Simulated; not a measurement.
# GeH₇NOSi₂: what the fields show

Input file:

```
crystal:
  periodic: [false, false, false]
  atoms:
    - symbol: Ge
      position_ang: [0.958579, -2.172949, -1.113658]
    - symbol: N
      position_ang: [1.193068, -0.407497, -0.490323]
    - symbol: O
      position_ang: [1.018480, -3.082192, 0.418849]
    - symbol: Si
      position_ang: [1.221622, 0.866435, -1.701593]
    - symbol: Si
      position_ang: [1.308593, 0.029576, 1.203388]
    - symbol: H
      position_ang: [1.261200, -2.636351, 1.241234]
    - symbol: H
      position_ang: [2.532979, 1.584413, -1.712872]
    - symbol: H
      position_ang: [0.145492, 1.876176, -1.454534]
    - symbol: H
      position_ang: [0.998501, 0.225624, -3.033695]
    - symbol: H
      position_ang: [2.066264, -1.023044, 1.955094]
    - symbol: H
      position_ang: [-0.034568, 0.159812, 1.845379]
    - symbol: H
      position_ang: [2.041489, 1.323774, 1.344961]
basis:
  gaussian:
    orbitals: def2-SVPD
total_charge: 0
hamiltonian:
  xc: pbe0
output: {forces: true, orbitals: {seedname: orbitals}}
```

Run with:

```sh
dft run input.yaml --threads 2 --pin off --max-ram 6090MiB --events-out events.jsonl --progress --plain --runs-dir runs
```

Geometry: PBE0-D4/def2-SVP.

Level of theory: isolated molecule in a Gaussian basis; Kohn-Sham density functional theory, functional PBE0.

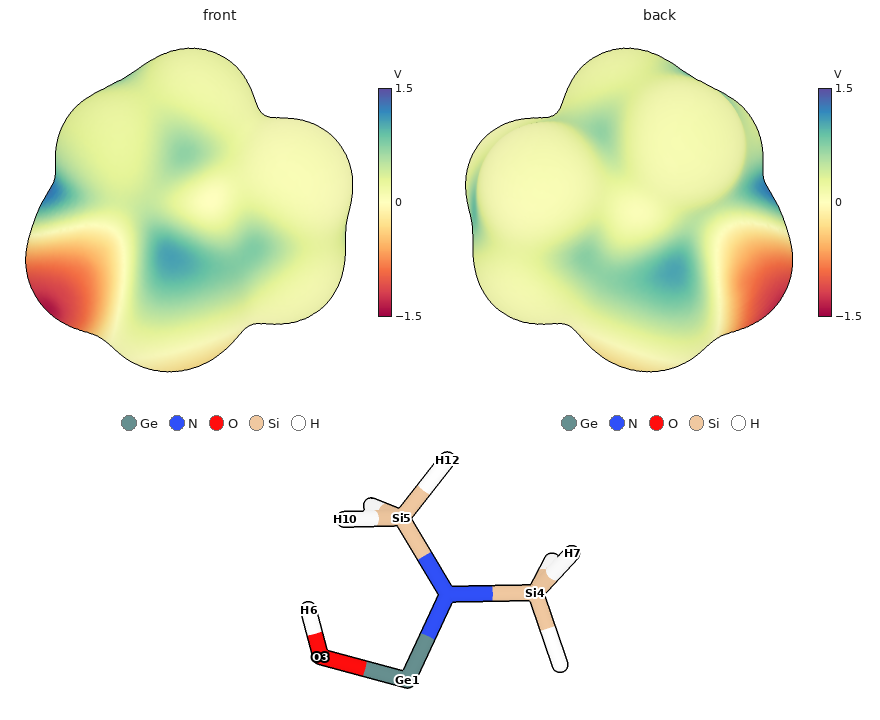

Figure 1. The electrostatic potential painted on the density surface at 0.001 e/bohr³, seen from the front and from behind; red is negative and blue positive. The bare structure is drawn below in the same view.

Question: Which sites attract a positive test charge, and which a negative one?

Answer: A positive charge is drawn to the negative regions and a negative charge to the positive ones. The most negative region (about −1.3 V) lies over O3, the most positive (about +1.2 V) over H6. O3 is a likely acceptor of a hydrogen bond.

Question: How polar is the molecule by this calculation?

Answer: Its dipole moment is 1.30 D.

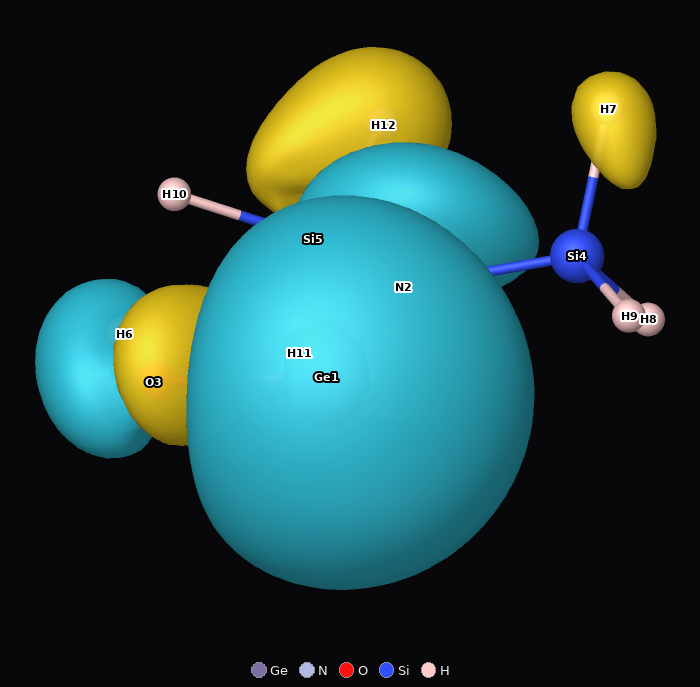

Figure 2. The HOMO at ±0.06 Å⁻³ᐟ² (yellow and cyan are the two phases), seen at an oblique angle.

Question: Where does this orbital lie, and at what energy?

Answer: It lies mainly on Ge1 (about 65 %), N2 (about 15 %) and O3 (about 10 %). Its energy is −7.66 eV.

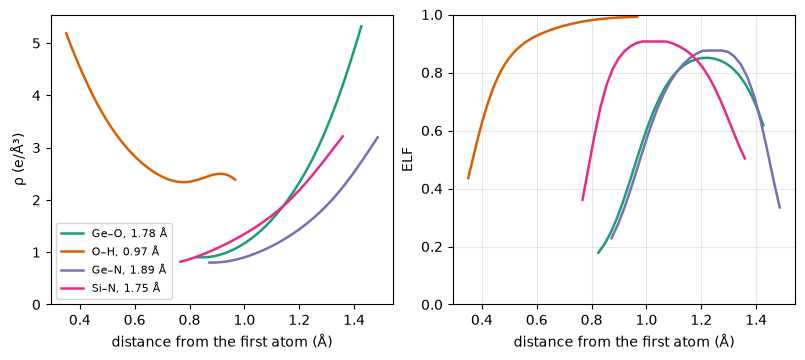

Figure 3. Total electron density and ELF along straight lines between neighbouring atoms. The curves leave out the atomic cores.

Question: What can be read from the curves?

Answer: Ge–O (1.78 Å): the density is about 0.93 e/Å³ at the midpoint; the ELF peaks at about 0.85 in the valence shell of O, 0.6 Å from its nucleus, and is about 0.30 at the midpoint.
O–H (0.97 Å): the density is about 3.7 e/Å³ at the midpoint; the ELF climbs to about 1 towards the hydrogen, as it does in any bond to H (a covalent bond by its length).
Ge–N (1.89 Å): the density is about 0.83 e/Å³ at the midpoint; the ELF peaks at about 0.90 in the valence shell of N, 0.7 Å from its nucleus, and is about 0.40 at the midpoint.
Si–N (1.75 Å): ρ at the midpoint is about 1 e/Å³; the ELF peaks at about 0.90 between the atoms, as expected for a polar covalent bond.

The run behind this (12 atoms in its input) took 10 s (wall time) on 2 threads of Arm Neoverse V2. The host was shared, so the time is rough. The program was a development build.
